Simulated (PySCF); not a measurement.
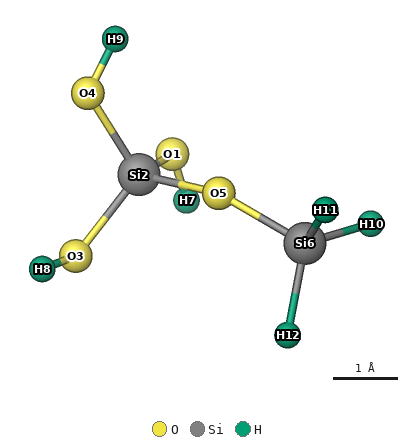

**Figure 1.** The starting structure (ball-and-stick view, seen at a tilt; atoms are numbered from 1 in the order of the input).

Si2H6O4: geometry relaxation

System: Si2H6O4, SMILES O[Si](O)(O)O[SiH3].
Method: PBE0-D3(BJ)/def2-SVP geometry optimisation, gas phase (PySCF 2.14.0).

Input
```
{"job": {"xc": "PBE0", "basis": "def2-SVP", "d3": "d3bj", "grid": 2, "kind": "geom"}, "charge": 0, "multiplicity": 1}
O     -1.391348     0.732016    -1.362217
Si    -1.020750     0.153921     0.102787
O     -1.608468    -1.348155     0.234808
O     -1.680677     1.090247     1.242807
O      0.589755     0.159504     0.330430
Si     2.092080    -0.229325    -0.108674
H     -1.335955     0.151416    -2.115212
H     -1.625267    -1.756916     1.094954
H     -1.505619     2.026331     1.223414
H      2.400845     0.445485    -1.371512
H      2.904789     0.257852     1.003146
H      2.180616    -1.682375    -0.274730
```

The first line tells a small driver script what to run in PySCF; the rest is the geometry in Å.

Machine: 1 CPU thread, shared host.

Command:
```bash
OMP_NUM_THREADS=1 python <driver script> task.json out
```

Output
```
step   0  E = -882.73280789  max force = 0.017140
step   1  E = -882.73808364  max force = 0.003561
step   2  E = -882.73823958  max force = 0.001175
step   3  E = -882.73829218  max force = 0.001155
step   4  E = -882.73843023  max force = 0.001961
step   5  E = -882.73865041  max force = 0.003288
step   6  E = -882.73885734  max force = 0.003408
step   7  E = -882.73911763  max force = 0.001780
step   8  E = -882.73933760  max force = 0.001146
step   9  E = -882.73942616  max force = 0.001266
step  10  E = -882.73980814  max force = 0.002503
step  11  E = -882.74015885  max force = 0.002586
step  12  E = -882.74087647  max force = 0.003633
step  13  E = -882.74093525  max force = 0.003810
step  14  E = -882.74123678  max force = 0.001964
step  15  E = -882.74136711  max force = 0.001500
step  16  E = -882.74150159  max force = 0.001008
step  17  E = -882.74163753  max force = 0.001954
step  18  E = -882.74169780  max force = 0.001516
step  19  E = -882.74173959  max force = 0.000502
step  20  E = -882.74174512  max force = 0.000209
optimisation converged
```

Trajectory as extended XYZ (Å, eV, eV/Å), 18 of the 21 frames kept, from step=0 to step=20
```
12
Properties=species:S:1:pos:R:3:forces:R:3 step=0 energy=-24020.38319
O    -1.3914    0.7320   -1.3622   -0.2151   0.5355  -0.5633
Si   -1.0208    0.1539    0.1028    0.2286   0.0653   0.1556
O    -1.6085   -1.3482    0.2348   -0.3484  -0.6758  -0.3144
O    -1.6807    1.0902    1.2428   -0.5701   0.1570   0.6305
O     0.5898    0.1595    0.3304   -0.8814   0.2794   0.3447
Si    2.0921   -0.2293   -0.1087    0.3515  -0.0118   0.0095
H    -1.3360    0.1514   -2.1152    0.0105  -0.2381  -0.3247
H    -1.6253   -1.7569    1.0950    0.0063  -0.1849   0.3711
H    -1.5056    2.0263    1.2234    0.1004   0.3841   0.0182
H     2.4009    0.4455   -1.3715    0.3520   0.1983  -0.4970
H     2.9048    0.2579    1.0031    0.7133   0.0593   0.2596
H     2.1806   -1.6824   -0.2747    0.2525  -0.5685  -0.0898
12
Properties=species:S:1:pos:R:3:forces:R:3 step=1 energy=-24020.52675
O    -1.3921    0.7660   -1.3778    0.0060  -0.0013   0.0175
Si   -1.0237    0.1885    0.1172   -0.0119  -0.0440  -0.0842
O    -1.6214   -1.3381    0.2417   -0.0066   0.0193   0.0201
O    -1.7167    1.1327    1.2669    0.0075   0.0064  -0.0320
O     0.6072    0.1902    0.3370    0.1831   0.0227   0.0609
Si    2.1582   -0.1956   -0.0940   -0.0063  -0.0217  -0.0267
H    -1.3535    0.1544   -2.1178   -0.0007  -0.0066   0.0424
H    -1.6199   -1.7445    1.1128    0.0169   0.0234  -0.0229
H    -1.4899    2.0667    1.2692    0.0275  -0.0326   0.0095
H     2.5331    0.4727   -1.3792   -0.0528  -0.0205   0.0207
H     3.1154    0.2529    0.9629   -0.1242   0.0169   0.0031
H     2.3032   -1.6762   -0.2586   -0.0387   0.0380  -0.0083
12
Properties=species:S:1:pos:R:3:forces:R:3 step=2 energy=-24020.53099
O    -1.3877    0.7660   -1.3797    0.0026   0.0086  -0.0024
Si   -1.0199    0.1875    0.1137    0.0064  -0.0187  -0.0298
O    -1.6197   -1.3372    0.2395   -0.0141   0.0045  -0.0111
O    -1.7072    1.1324    1.2649   -0.0342   0.0090  -0.0120
O     0.6097    0.1909    0.3381    0.0194   0.0291   0.0604
Si    2.1545   -0.1974   -0.0962    0.0024  -0.0028  -0.0136
H    -1.3513    0.1497   -2.1152   -0.0061  -0.0175   0.0027
H    -1.6132   -1.7414    1.1110    0.0136   0.0025   0.0051
H    -1.4665    2.0623    1.2729    0.0307  -0.0072   0.0159
H     2.5195    0.4705   -1.3819   -0.0052  -0.0134  -0.0099
H     3.0882    0.2629    0.9710   -0.0129   0.0058   0.0075
H     2.2934   -1.6766   -0.2579   -0.0026   0.0002  -0.0129
12
Properties=species:S:1:pos:R:3:forces:R:3 step=4 energy=-24020.53618
O    -1.3625    0.7605   -1.3962    0.0214  -0.0127  -0.0277
Si   -1.0177    0.1980    0.1081    0.0025   0.0261   0.0228
O    -1.6196   -1.3257    0.2277   -0.0080  -0.0195   0.0035
O    -1.7170    1.1464    1.2496   -0.0502   0.0086  -0.0324
O     0.6076    0.2132    0.3669   -0.1009   0.0277   0.0547
Si    2.1371   -0.1982   -0.0936    0.0124  -0.0079  -0.0501
H    -1.3357    0.1182   -2.1102   -0.0233   0.0057  -0.0124
H    -1.5959   -1.7301    1.0990    0.0007  -0.0186   0.0053
H    -1.4001    2.0508    1.3142    0.0276   0.0050   0.0278
H     2.4775    0.4389   -1.4007    0.0299   0.0189  -0.0007
H     3.0717    0.2771    0.9632    0.0681  -0.0136  -0.0139
H     2.2545   -1.6794   -0.2477    0.0198  -0.0196   0.0230
12
Properties=species:S:1:pos:R:3:forces:R:3 step=5 energy=-24020.54217
O    -1.3127    0.7493   -1.4258    0.0420  -0.0442  -0.0255
Si   -1.0134    0.2194    0.1001   -0.0249   0.0707   0.0584
O    -1.6191   -1.3038    0.2120    0.0224  -0.0404   0.0174
O    -1.7393    1.1792    1.2157   -0.0439   0.0197  -0.0525
O     0.6035    0.2537    0.4172   -0.1691   0.0144   0.0488
Si    2.1076   -0.1997   -0.0898    0.0213  -0.0172  -0.0886
H    -1.3127    0.0685   -2.1047   -0.0435   0.0320  -0.0240
H    -1.5735   -1.7111    1.0814   -0.0204  -0.0317  -0.0025
H    -1.3108    2.0207    1.3919    0.0190   0.0052   0.0290
H     2.4098    0.3891   -1.4284    0.0488   0.0493   0.0115
H     3.0709    0.2895    0.9321    0.1185  -0.0289  -0.0301
H     2.1895   -1.6853   -0.2214    0.0297  -0.0290   0.0581
12
Properties=species:S:1:pos:R:3:forces:R:3 step=6 energy=-24020.54780
O    -1.2459    0.7327   -1.4591    0.0497  -0.0607  -0.0024
Si   -1.0037    0.2469    0.0917   -0.0518   0.1026   0.0675
O    -1.6153   -1.2757    0.1990    0.0690  -0.0559   0.0261
O    -1.7594    1.2306    1.1666   -0.0285   0.0287  -0.0509
O     0.6016    0.3003    0.4750   -0.1753  -0.0228   0.0195
Si    2.0744   -0.2024   -0.0870    0.0299  -0.0171  -0.0953
H    -1.2956    0.0157   -2.0985   -0.0563   0.0496  -0.0253
H    -1.5547   -1.6870    1.0659   -0.0438  -0.0334  -0.0091
H    -1.2358    1.9711    1.4839    0.0086   0.0086   0.0133
H     2.3322    0.3397   -1.4544    0.0493   0.0614   0.0202
H     3.0872    0.2903    0.8834    0.1197  -0.0356  -0.0366
H     2.1149   -1.6927   -0.1861    0.0294  -0.0253   0.0729
12
Properties=species:S:1:pos:R:3:forces:R:3 step=7 energy=-24020.55489
O    -1.2239    0.7229   -1.4671    0.0511  -0.0495   0.0075
Si   -1.0008    0.2550    0.0922   -0.0313   0.0596   0.0306
O    -1.6127   -1.2692    0.2003    0.0704  -0.0183   0.0284
O    -1.7654    1.2570    1.1437   -0.0132   0.0126  -0.0299
O     0.6016    0.3102    0.4946   -0.0915  -0.0394  -0.0113
Si    2.0678   -0.2038   -0.0869    0.0074  -0.0052  -0.0549
H    -1.3116    0.0015   -2.0971   -0.0509   0.0381  -0.0099
H    -1.5614   -1.6836    1.0663   -0.0397  -0.0160  -0.0104
H    -1.2197    1.9608    1.5047    0.0034   0.0069   0.0072
H     2.3175    0.3409   -1.4550    0.0247   0.0392   0.0185
H     3.1113    0.2736    0.8608    0.0552  -0.0195  -0.0220
H     2.0972   -1.6956   -0.1762    0.0145  -0.0086   0.0463
12
Properties=species:S:1:pos:R:3:forces:R:3 step=8 energy=-24020.56087
O    -1.2050    0.7038   -1.4728    0.0589  -0.0195   0.0061
Si   -0.9975    0.2569    0.0945    0.0029  -0.0144  -0.0176
O    -1.6133   -1.2662    0.2129    0.0379   0.0261   0.0126
O    -1.7641    1.2872    1.1169    0.0075  -0.0061   0.0145
O     0.6032    0.3051    0.5078    0.0285  -0.0347  -0.0425
Si    2.0696   -0.2054   -0.0897   -0.0144   0.0210   0.0154
H    -1.3604   -0.0117   -2.0954   -0.0406   0.0045   0.0119
H    -1.5918   -1.6796    1.0803   -0.0227   0.0147  -0.0039
H    -1.2027    1.9630    1.5071   -0.0054  -0.0040  -0.0002
H     2.3252    0.3743   -1.4421   -0.0135  -0.0067   0.0028
H     3.1408    0.2394    0.8463   -0.0290   0.0087   0.0104
H     2.0959   -1.6974   -0.1857   -0.0102   0.0102  -0.0097
12
Properties=species:S:1:pos:R:3:forces:R:3 step=9 energy=-24020.56328
O    -1.1785    0.6829   -1.4831    0.0651  -0.0051  -0.0005
Si   -0.9906    0.2596    0.0927    0.0053  -0.0151  -0.0116
O    -1.6183   -1.2576    0.2227    0.0293   0.0138   0.0020
O    -1.7564    1.3113    1.0939    0.0048  -0.0088   0.0291
O     0.6065    0.3042    0.5205    0.0399  -0.0353  -0.0563
Si    2.0679   -0.2058   -0.0930   -0.0039   0.0305   0.0324
H    -1.3889   -0.0320   -2.0896   -0.0399  -0.0048   0.0183
H    -1.6166   -1.6626    1.0941   -0.0215   0.0214   0.0030
H    -1.1813    1.9522    1.5213   -0.0063  -0.0015  -0.0074
H     2.3206    0.3941   -1.4367   -0.0185  -0.0174  -0.0023
H     3.1487    0.2201    0.8413   -0.0409   0.0116   0.0166
H     2.0867   -1.6968   -0.2038   -0.0135   0.0107  -0.0234
12
Properties=species:S:1:pos:R:3:forces:R:3 step=11 energy=-24020.58322
O    -1.0419    0.4553   -1.5276    0.1330   0.0676  -0.1022
Si   -0.9490    0.2160    0.0912    0.0043  -0.0138   0.0529
O    -1.6902   -1.2267    0.3597   -0.0476  -0.0853  -0.0655
O    -1.6631    1.4227    0.9504   -0.0504  -0.0424   0.0884
O     0.6357    0.2102    0.5430    0.0888   0.0302  -0.0330
Si    2.1052   -0.1971   -0.1294    0.0193   0.0126   0.1016
H    -1.6336   -0.1141   -2.0240   -0.0516  -0.0448   0.0405
H    -1.8897   -1.4920    1.2599   -0.0024   0.0702   0.0526
H    -1.0600    1.9508    1.4807    0.0103   0.0153  -0.0372
H     2.3993    0.6579   -1.3148   -0.0238  -0.0445  -0.0472
H     3.1720    0.0309    0.8894   -0.0695   0.0134   0.0302
H     2.1153   -1.6443   -0.4982   -0.0104   0.0215  -0.0812
12
Properties=species:S:1:pos:R:3:forces:R:3 step=12 energy=-24020.60275
O    -0.9704    0.1386   -1.5305    0.0222   0.0627  -0.1132
Si   -0.9257    0.0972    0.1095   -0.0645   0.0608  -0.0226
O    -1.7721   -1.2295    0.5728   -0.0681  -0.1698  -0.0504
O    -1.5894    1.4098    0.8545   -0.0600  -0.0335   0.0659
O     0.6626    0.0562    0.5007    0.0013   0.0513   0.1868
Si    2.1657   -0.1658   -0.1614    0.0542  -0.0529  -0.0102
H    -1.7864   -0.1476   -1.9478   -0.0264  -0.0158   0.0007
H    -2.1879   -1.2192    1.4377    0.0228   0.0729   0.0486
H    -0.9630    2.0144    1.2608    0.0283   0.0251  -0.0554
H     2.5278    0.9940   -1.0261    0.0182   0.0148  -0.0145
H     3.1237   -0.2581    0.9758    0.0575  -0.0061  -0.0254
H     2.2151   -1.4206   -0.9659    0.0145  -0.0094  -0.0101
12
Properties=species:S:1:pos:R:3:forces:R:3 step=13 energy=-24020.60434
O    -1.0401    0.3327   -1.5244    0.0137  -0.0965  -0.0547
Si   -0.9442    0.1260    0.1041    0.0060   0.0752  -0.0696
O    -1.7316   -1.2666    0.4746   -0.0416  -0.0913  -0.0603
O    -1.6454    1.3359    0.9745    0.0174  -0.0247   0.0489
O     0.6534    0.0979    0.4729   -0.0999   0.0843   0.1959
Si    2.1694   -0.1690   -0.1354    0.0306   0.0243  -0.1355
H    -1.7253   -0.1688   -1.9747   -0.0285   0.0348   0.0231
H    -2.0628   -1.3400    1.3734   -0.0092   0.0183   0.0163
H    -1.0606    2.0499    1.2414    0.0104   0.0200  -0.0129
H     2.5392    0.9135   -1.0952    0.0313   0.0113   0.0345
H     3.1088   -0.1654    1.0199    0.0606  -0.0186  -0.0158
H     2.2389   -1.4766   -0.8509    0.0092  -0.0372   0.0300
12
Properties=species:S:1:pos:R:3:forces:R:3 step=14 energy=-24020.61255
O    -1.0005    0.2622   -1.5323    0.0489  -0.0279  -0.0337
Si   -0.9354    0.1215    0.1041    0.0096   0.0244  -0.0374
O    -1.7460   -1.2531    0.4976   -0.0345  -0.0497  -0.0334
O    -1.6301    1.3732    0.9203   -0.0133  -0.0390   0.0619
O     0.6559    0.0945    0.5073   -0.0336   0.0650   0.1010
Si    2.1616   -0.1690   -0.1399    0.0072  -0.0247  -0.0742
H    -1.7499   -0.1576   -1.9627   -0.0188   0.0100   0.0101
H    -2.1037   -1.2982    1.3881   -0.0005   0.0250   0.0193
H    -1.0176    2.0305    1.2613    0.0078   0.0188  -0.0291
H     2.5219    0.9294   -1.0839    0.0102   0.0082   0.0101
H     3.1359   -0.1922    0.9875    0.0118  -0.0033  -0.0023
H     2.2077   -1.4716   -0.8672    0.0054  -0.0068   0.0077
12
Properties=species:S:1:pos:R:3:forces:R:3 step=15 energy=-24020.61610
O    -0.9695    0.1965   -1.5302    0.0245   0.0032  -0.0087
Si   -0.9276    0.1012    0.1111    0.0059  -0.0078  -0.0345
O    -1.7598   -1.2528    0.5342   -0.0192  -0.0117  -0.0127
O    -1.6215    1.3726    0.8988   -0.0142  -0.0334   0.0445
O     0.6614    0.0747    0.5212   -0.0126   0.0458   0.0771
Si    2.1646   -0.1653   -0.1445    0.0043  -0.0339  -0.0539
H    -1.7608   -0.1538   -1.9483   -0.0044   0.0057  -0.0061
H    -2.1559   -1.2413    1.4099    0.0060   0.0080   0.0109
H    -1.0066    2.0386    1.2184    0.0018   0.0198  -0.0306
H     2.5292    0.9787   -1.0311    0.0018   0.0076   0.0075
H     3.1424   -0.2497    0.9770    0.0066  -0.0008  -0.0016
H     2.2039   -1.4299   -0.9363   -0.0005  -0.0024   0.0079
12
Properties=species:S:1:pos:R:3:forces:R:3 step=16 energy=-24020.61976
O    -0.9389    0.1846   -1.5245    0.0040   0.0080   0.0200
Si   -0.9210    0.0952    0.1188    0.0051  -0.0448  -0.0184
O    -1.7583   -1.2592    0.5368    0.0040   0.0518   0.0139
O    -1.6318    1.3600    0.9028    0.0021  -0.0243   0.0187
O     0.6646    0.0781    0.5461    0.0082   0.0287   0.0314
Si    2.1597   -0.1648   -0.1428   -0.0071  -0.0328  -0.0318
H    -1.7369   -0.1477   -1.9453    0.0091   0.0086  -0.0179
H    -2.1668   -1.2264    1.4070    0.0047  -0.0199  -0.0070
H    -1.0274    2.0524    1.1854   -0.0111   0.0147  -0.0223
H     2.5220    0.9887   -1.0181   -0.0059   0.0027   0.0042
H     3.1542   -0.2700    0.9625   -0.0084   0.0022   0.0042
H     2.1804   -1.4212   -0.9484   -0.0047   0.0052   0.0049
12
Properties=species:S:1:pos:R:3:forces:R:3 step=18 energy=-24020.62509
O    -0.8705    0.2135   -1.5026   -0.0191  -0.0112   0.0274
Si   -0.9040    0.0987    0.1403   -0.0277  -0.0436   0.0074
O    -1.7297   -1.2744    0.5204    0.0280   0.0780   0.0251
O    -1.6687    1.3289    0.9282    0.0270   0.0006  -0.0222
O     0.6730    0.1091    0.6012    0.0229  -0.0021  -0.0119
Si    2.1414   -0.1709   -0.1373   -0.0076  -0.0035   0.0138
H    -1.6494   -0.1214   -1.9563    0.0137   0.0158  -0.0123
H    -2.1489   -1.2556    1.3865    0.0013  -0.0338  -0.0214
H    -1.1191    2.0936    1.1231   -0.0174   0.0003   0.0008
H     2.4938    0.9673   -1.0360   -0.0046  -0.0072  -0.0055
H     3.1712   -0.2796    0.9350   -0.0131   0.0007   0.0058
H     2.1108   -1.4396   -0.9223   -0.0034   0.0059  -0.0070
12
Properties=species:S:1:pos:R:3:forces:R:3 step=19 energy=-24020.62623
O    -0.8512    0.2226   -1.4936   -0.0035  -0.0089   0.0035
Si   -0.8989    0.1027    0.1482   -0.0258  -0.0027   0.0015
O    -1.7164   -1.2751    0.5201    0.0084   0.0192   0.0009
O    -1.6777    1.3279    0.9286    0.0106  -0.0022  -0.0092
O     0.6761    0.1194    0.6153    0.0143  -0.0018  -0.0018
Si    2.1349   -0.1765   -0.1358   -0.0017   0.0024   0.0174
H    -1.6241   -0.1018   -1.9641    0.0004   0.0085   0.0000
H    -2.1402   -1.2772    1.3834    0.0027  -0.0090  -0.0021
H    -1.1476    2.1100    1.1064   -0.0032  -0.0003   0.0002
H     2.4861    0.9516   -1.0473    0.0006  -0.0045  -0.0052
H     3.1715   -0.2836    0.9298   -0.0028  -0.0015   0.0013
H     2.0873   -1.4506   -0.9109   -0.0001   0.0008  -0.0066
12
Properties=species:S:1:pos:R:3:forces:R:3 step=20 energy=-24020.62638
O    -0.8508    0.2227   -1.4932    0.0050  -0.0051  -0.0008
Si   -0.8990    0.1040    0.1485   -0.0107   0.0048  -0.0011
O    -1.7150   -1.2734    0.5215   -0.0032  -0.0004  -0.0051
O    -1.6774    1.3309    0.9260    0.0010  -0.0022  -0.0006
O     0.6762    0.1197    0.6157    0.0061   0.0020  -0.0032
Si    2.1346   -0.1793   -0.1346   -0.0007  -0.0005   0.0106
H    -1.6255   -0.0940   -1.9656   -0.0037   0.0048   0.0021
H    -2.1382   -1.2807    1.3848    0.0039  -0.0011   0.0035
H    -1.1485    2.1139    1.1029    0.0012   0.0009  -0.0011
H     2.4887    0.9469   -1.0474    0.0010  -0.0016  -0.0018
H     3.1698   -0.2881    0.9321    0.0001  -0.0015   0.0002
H     2.0850   -1.4529   -0.9104    0.0001  -0.0003  -0.0027
```

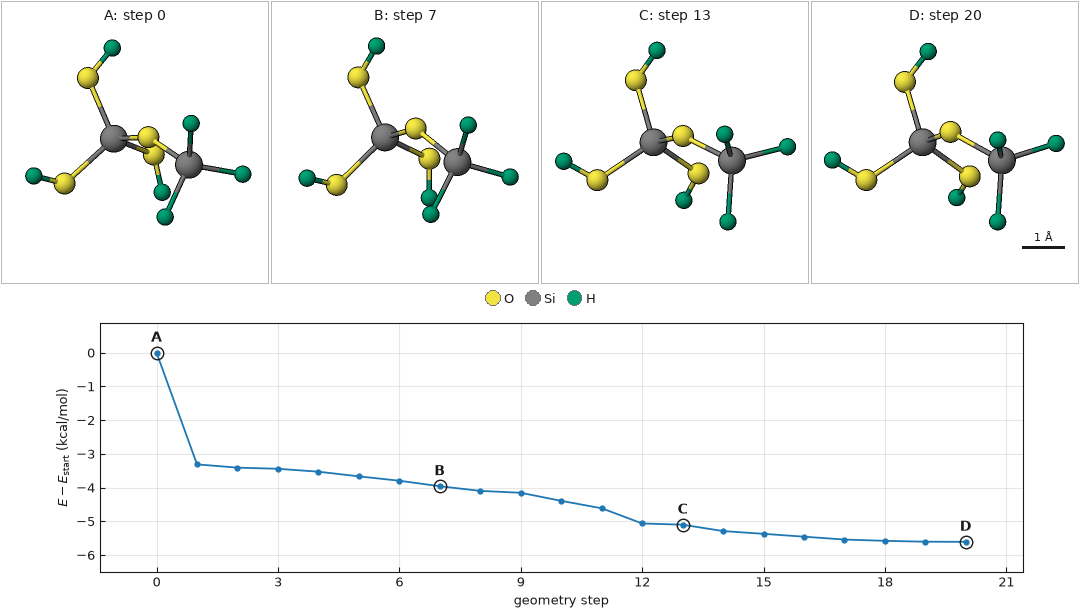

**Figure 2.** Frames of the relaxation (ball-and-stick view, seen at a tilt) above the curves, on which the letters mark them (steps are counted from 0).

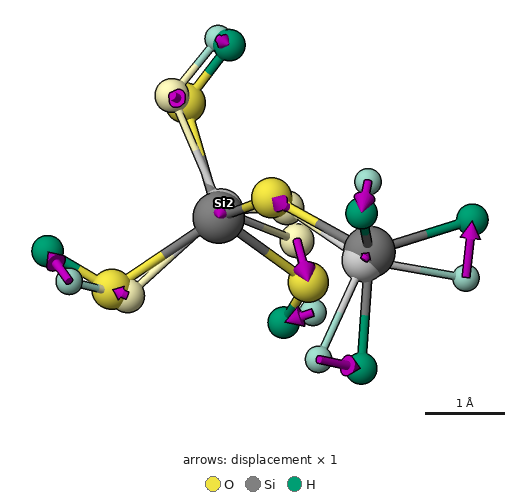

**Figure 3.** Start (faint) and end (solid) with the displacements as pink arrows, at true length (ball-and-stick view, seen at a tilt). The two geometries are laid on each other by the best rigid fit. The energy falls by 5.61 kcal/mol in 20 geometry steps. Largest force component: 0.88 eV/Å at the start, 0.011 eV/Å at the end. The largest moves after the best rigid fit, 0.75 Å, are those of H10 and H12. Largest moves by element: H 0.75 Å, O 0.74 Å, Si 0.14 Å. Among the contacts that change: O5–Si6 1.613 → 1.667 Å, O1–Si2 1.618 → 1.647 Å, Si6–H10 1.465 → 1.492 Å, Si6–H12 1.465 → 1.492 Å. Among the angles that change: Si2–O5–Si6 152.1° → 135.2°, O1–Si2–O5 110.6° → 104.8°, O1–Si2–O4 109.8° → 115.5°. (Atoms are counted from 1 in the order of the input.)

Results in brief

```json
{"quantity": "outcome", "value": "converged"}
{"quantity": "total energy", "value": "−882.741745 hartree"}
{"quantity": "dipole moment", "value": "0.98 D"}
{"quantity": "point group", "value": "C1"}
{"quantity": "wall time", "value": "5.2 min"}
{"quantity": "peak memory", "value": "0.6 GiB"}
```

Hardware used: one thread of Intel Xeon Platinum 8175M. The machine was shared with other jobs.
